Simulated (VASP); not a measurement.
## Geometry relaxation, with input and output: C$_{3}$H$_{7}$ClO (part 5 of 5)

Continued. System: C$_{3}$H$_{7}$ClO (12 atoms in the cell). Method: Kohn-Sham DFT of a periodic cell, PBE with D3(BJ), VASP PAW PBE potentials, recommended, no spin polarisation (VASP 6.6.1); cutoff 400 eV, 1×1×1 k-mesh, Gaussian smearing of 0.01 eV. 

Geometry of the input (Å; fractional positions):
```
15.1894  0.0000  0.0000
0.0000  15.6894  0.0000
0.0000  0.0000  16.1894
O  0.5647  0.6236  0.5529
C  0.5553  0.5533  0.5000
C  0.4743  0.4991  0.5210
C  0.4694  0.4205  0.4666
Cl 0.3735  0.3595  0.4905
H  0.5125  0.6584  0.5496
H  0.6153  0.5158  0.5080
H  0.5517  0.5741  0.4352
H  0.4147  0.5373  0.5126
H  0.4779  0.4803  0.5859
H  0.4649  0.4375  0.4015
H  0.5259  0.3788  0.4764
```

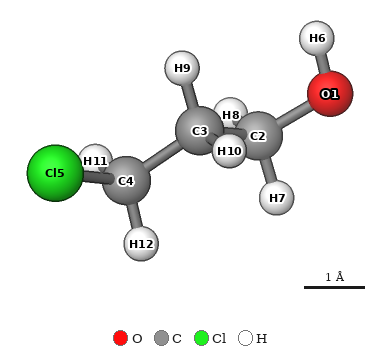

**Figure 1.** The geometry at step 17 of the log (ball-and-stick view of the molecule without its box, seen at a tilt; atoms are numbered from 1 in the order of the input).

### Trajectory as extended XYZ, continued
```
12
Lattice="15.1894 0.0000 0.0000 0.0000 15.6894 0.0000 0.0000 0.0000 16.1894" Properties=species:S:1:pos:R:3:forces:R:3 step=9 energy=-62.14762
O     8.5774    9.7838    8.9509    0.1042   0.1299   0.0524
C     8.4297    8.6660    8.0771   -0.0225  -0.0190   0.0401
C     7.2060    7.8251    8.4309   -0.0561  -0.0271  -0.0229
C     7.1170    6.5887    7.5559    0.0466   0.0419   0.0090
Cl    5.6587    5.6135    7.9305   -0.0050  -0.0314  -0.0214
H     7.7766   10.3336    8.8900   -0.0120   0.0018  -0.0254
H     9.3516    8.0774    8.2024    0.0028  -0.0048   0.0017
H     8.3870    8.9869    7.0179   -0.0151   0.0125   0.0058
H     6.2922    8.4314    8.3029    0.0138  -0.0202  -0.0083
H     7.2568    7.5374    9.4924    0.0156  -0.0083  -0.0213
H     7.0602    6.8533    6.4915   -0.0432  -0.0301  -0.0123
H     7.9867    5.9348    7.7051   -0.0293  -0.0452   0.0026
12
Lattice="15.1894 0.0000 0.0000 0.0000 15.6894 0.0000 0.0000 0.0000 16.1894" Properties=species:S:1:pos:R:3:forces:R:3 step=10 energy=-62.14767
O     8.5774    9.7838    8.9509    0.0885   0.1277   0.0384
C     8.4292    8.6660    8.0766    0.0069  -0.0387   0.0663
C     7.2061    7.8248    8.4308   -0.0694  -0.0234  -0.0377
C     7.1164    6.5883    7.5558    0.0575   0.0385   0.0136
Cl    5.6586    5.6125    7.9297   -0.0087  -0.0297  -0.0177
H     7.7763   10.3336    8.8895   -0.0015  -0.0023  -0.0225
H     9.3514    8.0770    8.2014   -0.0074   0.0031   0.0050
H     8.3873    8.9857    7.0179   -0.0217   0.0276  -0.0146
H     6.2924    8.4311    8.3031    0.0100  -0.0188  -0.0096
H     7.2568    7.5377    9.4918    0.0188  -0.0146  -0.0043
H     7.0598    6.8525    6.4916   -0.0441  -0.0252  -0.0205
H     7.9861    5.9343    7.7048   -0.0289  -0.0440   0.0036
12
Lattice="15.1894 0.0000 0.0000 0.0000 15.6894 0.0000 0.0000 0.0000 16.1894" Properties=species:S:1:pos:R:3:forces:R:3 step=11 energy=-62.14811
O     8.5774    9.7838    8.9509    0.0599   0.1193   0.0296
C     8.4285    8.6650    8.0775    0.0086  -0.0148   0.0046
C     7.2045    7.8238    8.4297    0.0052  -0.0111   0.0137
C     7.1169    6.5887    7.5561    0.0082  -0.0150  -0.0274
Cl    5.6583    5.6100    7.9281    0.0004  -0.0173  -0.0136
H     7.7758   10.3335    8.8881    0.0178  -0.0107  -0.0178
H     9.3509    8.0764    8.1999   -0.0044  -0.0040   0.0206
H     8.3872    8.9843    7.0174   -0.0242   0.0254   0.0154
H     6.2929    8.4301    8.3031   -0.0359   0.0053  -0.0205
H     7.2572    7.5377    9.4908    0.0079  -0.0220   0.0007
H     7.0581    6.8505    6.4913   -0.0333  -0.0176  -0.0146
H     7.9844    5.9323    7.7044   -0.0103  -0.0375   0.0092
12
Lattice="15.1894 0.0000 0.0000 0.0000 15.6894 0.0000 0.0000 0.0000 16.1894" Properties=species:S:1:pos:R:3:forces:R:3 step=12 energy=-62.14813
O     8.5774    9.7838    8.9509    0.0513   0.1167   0.0269
C     8.4283    8.6648    8.0777    0.0092  -0.0077  -0.0137
C     7.2040    7.8235    8.4293    0.0276  -0.0074   0.0291
C     7.1171    6.5888    7.5562   -0.0064  -0.0310  -0.0398
Cl    5.6582    5.6093    7.9276    0.0031  -0.0136  -0.0122
H     7.7756   10.3334    8.8876    0.0236  -0.0132  -0.0163
H     9.3508    8.0763    8.1994   -0.0035  -0.0062   0.0252
H     8.3872    8.9840    7.0172   -0.0249   0.0247   0.0243
H     6.2930    8.4298    8.3031   -0.0498   0.0126  -0.0237
H     7.2574    7.5377    9.4905    0.0047  -0.0242   0.0023
H     7.0575    6.8499    6.4912   -0.0301  -0.0153  -0.0128
H     7.9839    5.9317    7.7043   -0.0047  -0.0355   0.0109
12
Lattice="15.1894 0.0000 0.0000 0.0000 15.6894 0.0000 0.0000 0.0000 16.1894" Properties=species:S:1:pos:R:3:forces:R:3 step=13 energy=-62.14846
O     8.5774    9.7838    8.9509    0.0638   0.0907   0.0214
C     8.4281    8.6640    8.0778    0.0015   0.0109  -0.0127
C     7.2039    7.8227    8.4295    0.0020   0.0106  -0.0069
C     7.1172    6.5881    7.5553   -0.0204  -0.0422  -0.0103
Cl    5.6581    5.6076    7.9263    0.0035  -0.0083  -0.0093
H     7.7759   10.3330    8.8864    0.0069   0.0008  -0.0154
H     9.3504    8.0758    8.1992    0.0051  -0.0106   0.0266
H     8.3865    8.9839    7.0176   -0.0230   0.0216   0.0228
H     6.2919    8.4296    8.3025   -0.0197  -0.0080  -0.0158
H     7.2577    7.5371    9.4899    0.0007  -0.0313   0.0197
H     7.0557    6.8484    6.4907   -0.0198  -0.0075  -0.0237
H     7.9828    5.9297    7.7044   -0.0007  -0.0265   0.0036
12
Lattice="15.1894 0.0000 0.0000 0.0000 15.6894 0.0000 0.0000 0.0000 16.1894" Properties=species:S:1:pos:R:3:forces:R:3 step=14 energy=-62.14863
O     8.5774    9.7838    8.9509    0.0865   0.0441   0.0118
C     8.4279    8.6627    8.0780   -0.0121   0.0442  -0.0110
C     7.2036    7.8213    8.4298   -0.0431   0.0426  -0.0713
C     7.1173    6.5870    7.5536   -0.0453  -0.0626   0.0421
Cl    5.6580    5.6045    7.9240    0.0041   0.0005  -0.0044
H     7.7766   10.3323    8.8842   -0.0230   0.0260  -0.0138
H     9.3498    8.0749    8.1989    0.0205  -0.0186   0.0290
H     8.3852    8.9838    7.0183   -0.0194   0.0159   0.0201
H     6.2900    8.4292    8.3014    0.0332  -0.0440  -0.0017
H     7.2584    7.5360    9.4890   -0.0062  -0.0441   0.0515
H     7.0525    6.8457    6.4897   -0.0015   0.0062  -0.0431
H     7.9809    5.9260    7.7045    0.0062  -0.0103  -0.0094
12
Lattice="15.1894 0.0000 0.0000 0.0000 15.6894 0.0000 0.0000 0.0000 16.1894" Properties=species:S:1:pos:R:3:forces:R:3 step=15 energy=-62.14878
O     8.5774    9.7838    8.9509    0.0835   0.0396   0.0098
C     8.4277    8.6626    8.0780   -0.0086   0.0385  -0.0060
C     7.2033    7.8211    8.4294   -0.0355   0.0274  -0.0554
C     7.1171    6.5863    7.5534   -0.0465  -0.0532   0.0334
Cl    5.6579    5.6036    7.9233   -0.0001   0.0000  -0.0007
H     7.7766   10.3322    8.8834   -0.0231   0.0283  -0.0120
H     9.3497    8.0745    8.1990    0.0146  -0.0147   0.0270
H     8.3848    8.9838    7.0187   -0.0168   0.0172   0.0130
H     6.2896    8.4289    8.3011    0.0313  -0.0431  -0.0012
H     7.2585    7.5354    9.4890   -0.0100  -0.0384   0.0365
H     7.0516    6.8450    6.4892    0.0041   0.0038  -0.0329
H     7.9803    5.9249    7.7045    0.0072  -0.0054  -0.0114
12
Lattice="15.1894 0.0000 0.0000 0.0000 15.6894 0.0000 0.0000 0.0000 16.1894" Properties=species:S:1:pos:R:3:forces:R:3 step=16 energy=-62.14902
O     8.5774    9.7838    8.9509    0.0745   0.0262   0.0037
C     8.4273    8.6622    8.0780    0.0021   0.0215   0.0089
C     7.2022    7.8207    8.4283   -0.0129  -0.0182  -0.0082
C     7.1165    6.5841    7.5527   -0.0503  -0.0254   0.0073
Cl    5.6578    5.6010    7.9213   -0.0130  -0.0019   0.0098
H     7.7767   10.3320    8.8812   -0.0235   0.0355  -0.0067
H     9.3495    8.0735    8.1993   -0.0029  -0.0030   0.0210
H     8.3833    8.9840    7.0196   -0.0091   0.0213  -0.0084
H     6.2885    8.4278    8.3001    0.0254  -0.0400   0.0000
H     7.2590    7.5336    9.4892   -0.0214  -0.0217  -0.0076
H     7.0488    6.8427    6.4876    0.0210  -0.0034  -0.0026
H     7.9788    5.9215    7.7044    0.0102   0.0089  -0.0171
12
Lattice="15.1894 0.0000 0.0000 0.0000 15.6894 0.0000 0.0000 0.0000 16.1894" Properties=species:S:1:pos:R:3:forces:R:3 step=17 energy=-62.14902
O     8.5774    9.7838    8.9509    0.0727   0.0236   0.0026
C     8.4272    8.6622    8.0780    0.0041   0.0181   0.0118
C     7.2020    7.8206    8.4281   -0.0084  -0.0273   0.0011
C     7.1163    6.5837    7.5526   -0.0511  -0.0199   0.0021
Cl    5.6578    5.6004    7.9209   -0.0155  -0.0022   0.0119
H     7.7767   10.3320    8.8808   -0.0235   0.0369  -0.0056
H     9.3495    8.0732    8.1993   -0.0064  -0.0007   0.0198
H     8.3830    8.9840    7.0198   -0.0076   0.0221  -0.0127
H     6.2883    8.4275    8.2999    0.0243  -0.0394   0.0002
H     7.2591    7.5333    9.4892   -0.0237  -0.0184  -0.0164
H     7.0482    6.8423    6.4873    0.0244  -0.0048   0.0034
H     7.9785    5.9209    7.7044    0.0108   0.0118  -0.0182
12
Lattice="15.1894 0.0000 0.0000 0.0000 15.6894 0.0000 0.0000 0.0000 16.1894" Properties=species:S:1:pos:R:3:forces:R:3 step=18 energy=-62.14913
O     8.5774    9.7838    8.9509    0.0553   0.0371   0.0043
C     8.4272    8.6623    8.0781   -0.0009   0.0080   0.0039
C     7.2019    7.8203    8.4281    0.0016  -0.0263   0.0000
C     7.1158    6.5834    7.5526   -0.0326  -0.0195   0.0000
Cl    5.6577    5.6002    7.9209   -0.0188  -0.0041   0.0125
H     7.7765   10.3324    8.8806   -0.0071   0.0257  -0.0039
H     9.3494    8.0731    8.1995   -0.0075   0.0016   0.0182
H     8.3829    8.9843    7.0198   -0.0062   0.0194  -0.0071
H     6.2885    8.4270    8.2999    0.0146  -0.0325  -0.0004
H     7.2588    7.5329    9.4890   -0.0232  -0.0190  -0.0134
H     7.0483    6.8421    6.4872    0.0216  -0.0053   0.0044
H     7.9785    5.9208    7.7042    0.0031   0.0148  -0.0185
12
Lattice="15.1894 0.0000 0.0000 0.0000 15.6894 0.0000 0.0000 0.0000 16.1894" Properties=species:S:1:pos:R:3:forces:R:3 step=19 energy=-62.14929
O     8.5774    9.7838    8.9509    0.0036   0.0777   0.0096
C     8.4272    8.6628    8.0785   -0.0157  -0.0222  -0.0195
C     7.2014    7.8193    8.4279    0.0312  -0.0240  -0.0031
C     7.1140    6.5823    7.5525    0.0227  -0.0181  -0.0062
Cl    5.6572    5.5996    7.9208   -0.0289  -0.0098   0.0141
H     7.7758   10.3335    8.8799    0.0420  -0.0078   0.0010
H     9.3491    8.0729    8.2002   -0.0104   0.0083   0.0137
H     8.3823    8.9850    7.0196   -0.0020   0.0116   0.0090
H     6.2890    8.4256    8.2996   -0.0140  -0.0119  -0.0022
H     7.2582    7.5320    9.4886   -0.0218  -0.0209  -0.0047
H     7.0484    6.8415    6.4870    0.0132  -0.0068   0.0075
H     7.9785    5.9204    7.7036   -0.0200   0.0239  -0.0192
12
Lattice="15.1894 0.0000 0.0000 0.0000 15.6894 0.0000 0.0000 0.0000 16.1894" Properties=species:S:1:pos:R:3:forces:R:3 step=20 energy=-62.14941
O     8.5774    9.7838    8.9509    0.0048   0.0707   0.0085
C     8.4270    8.6627    8.0783   -0.0110  -0.0199  -0.0128
C     7.2016    7.8187    8.4278    0.0138  -0.0147  -0.0069
C     7.1138    6.5817    7.5524    0.0164  -0.0068  -0.0065
Cl    5.6566    5.5992    7.9209   -0.0230  -0.0070   0.0122
H     7.7761   10.3337    8.8797    0.0373  -0.0051   0.0006
H     9.3489    8.0729    8.2006   -0.0082   0.0081   0.0099
H     8.3821    8.9854    7.0196   -0.0017   0.0085   0.0082
H     6.2890    8.4250    8.2996   -0.0095  -0.0146  -0.0017
H     7.2577    7.5314    9.4884   -0.0176  -0.0218  -0.0004
H     7.0486    6.8412    6.4870    0.0091  -0.0073   0.0047
H     7.9782    5.9206    7.7032   -0.0103   0.0099  -0.0157
12
Lattice="15.1894 0.0000 0.0000 0.0000 15.6894 0.0000 0.0000 0.0000 16.1894" Properties=species:S:1:pos:R:3:forces:R:3 step=21 energy=-62.14952
O     8.5774    9.7838    8.9509    0.0064   0.0608   0.0069
C     8.4268    8.6625    8.0782   -0.0046  -0.0165  -0.0035
C     7.2020    7.8179    8.4276   -0.0101  -0.0018  -0.0121
C     7.1134    6.5809    7.5522    0.0076   0.0086  -0.0070
Cl    5.6559    5.5988    7.9211   -0.0149  -0.0032   0.0096
H     7.7766   10.3340    8.8795    0.0309  -0.0015   0.0000
H     9.3486    8.0729    8.2011   -0.0053   0.0080   0.0047
H     8.3818    8.9859    7.0197   -0.0014   0.0041   0.0072
H     6.2890    8.4241    8.2994   -0.0034  -0.0181  -0.0011
H     7.2571    7.5306    9.4881   -0.0119  -0.0231   0.0056
H     7.0489    6.8408    6.4870    0.0035  -0.0079   0.0006
H     7.9778    5.9208    7.7026    0.0033  -0.0095  -0.0109
12
Lattice="15.1894 0.0000 0.0000 0.0000 15.6894 0.0000 0.0000 0.0000 16.1894" Properties=species:S:1:pos:R:3:forces:R:3 step=22 energy=-62.14955
O     8.5774    9.7838    8.9509    0.0096   0.0411   0.0037
C     8.4262    8.6622    8.0778    0.0083  -0.0098   0.0149
C     7.2027    7.8163    8.4273   -0.0577   0.0236  -0.0224
C     7.1127    6.5793    7.5519   -0.0101   0.0394  -0.0080
Cl    5.6545    5.5979    7.9216    0.0011   0.0043   0.0045
H     7.7774   10.3347    8.8789    0.0182   0.0059  -0.0013
H     9.3481    8.0730    8.2022    0.0005   0.0078  -0.0057
H     8.3813    8.9869    7.0199   -0.0008  -0.0045   0.0051
H     6.2889    8.4224    8.2992    0.0087  -0.0252   0.0001
H     7.2557    7.5291    9.4875   -0.0006  -0.0256   0.0176
H     7.0495    6.8400    6.4870   -0.0077  -0.0090  -0.0072
H     7.9771    5.9213    7.7014    0.0305  -0.0480  -0.0013
12
Lattice="15.1894 0.0000 0.0000 0.0000 15.6894 0.0000 0.0000 0.0000 16.1894" Properties=species:S:1:pos:R:3:forces:R:3 step=23 energy=-62.14957
O     8.5774    9.7838    8.9509    0.0085   0.0486   0.0049
C     8.4264    8.6623    8.0779    0.0035  -0.0123   0.0080
C     7.2024    7.8169    8.4274   -0.0397   0.0139  -0.0185
C     7.1130    6.5799    7.5521   -0.0033   0.0278  -0.0077
Cl    5.6550    5.5982    7.9214   -0.0052   0.0013   0.0065
H     7.7771   10.3345    8.8791    0.0229   0.0033  -0.0008
H     9.3483    8.0730    8.2018   -0.0017   0.0079  -0.0018
H     8.3815    8.9865    7.0198   -0.0010  -0.0012   0.0058
H     6.2889    8.4231    8.2993    0.0041  -0.0225  -0.0004
H     7.2562    7.5297    9.4877   -0.0048  -0.0247   0.0131
H     7.0493    6.8403    6.4870   -0.0034  -0.0086  -0.0042
H     7.9774    5.9211    7.7019    0.0201  -0.0334  -0.0049
12
Lattice="15.1894 0.0000 0.0000 0.0000 15.6894 0.0000 0.0000 0.0000 16.1894" Properties=species:S:1:pos:R:3:forces:R:3 step=24 energy=-62.14966
O     8.5774    9.7838    8.9509    0.0245   0.0278   0.0057
C     8.4263    8.6619    8.0779   -0.0085   0.0060   0.0101
C     7.2019    7.8164    8.4269   -0.0136   0.0003   0.0128
C     7.1126    6.5798    7.5518    0.0075   0.0042  -0.0009
Cl    5.6542    5.5978    7.9217    0.0049   0.0075   0.0020
H     7.7780   10.3349    8.8789    0.0035   0.0148  -0.0036
H     9.3480    8.0732    8.2023    0.0058  -0.0001  -0.0037
H     8.3812    8.9870    7.0200    0.0006  -0.0064   0.0069
H     6.2890    8.4218    8.2991   -0.0175  -0.0051  -0.0043
H     7.2555    7.5284    9.4877   -0.0044  -0.0173  -0.0062
H     7.0495    6.8397    6.4870   -0.0098  -0.0061  -0.0152
H     7.9775    5.9207    7.7012    0.0067  -0.0256  -0.0035
```

### Key numbers

```csv
quantity,value
outcome,converged
electrons treated,32
free energy,−62.1497 eV
dispersion energy,−0.2394 eV
Fermi energy,−6.271 eV
gap on the k-point mesh,5.61 eV
final volume,3858.12 Å³
"largest force (length of the vector) at the end, held atoms and coordinates included",0.038 eV/Å
wall time,47 min
peak memory,1.8 GiB
```

Hardware: one MPI rank of Intel Xeon Platinum 8559C (Emerald Rapids). The host was shared with other jobs.
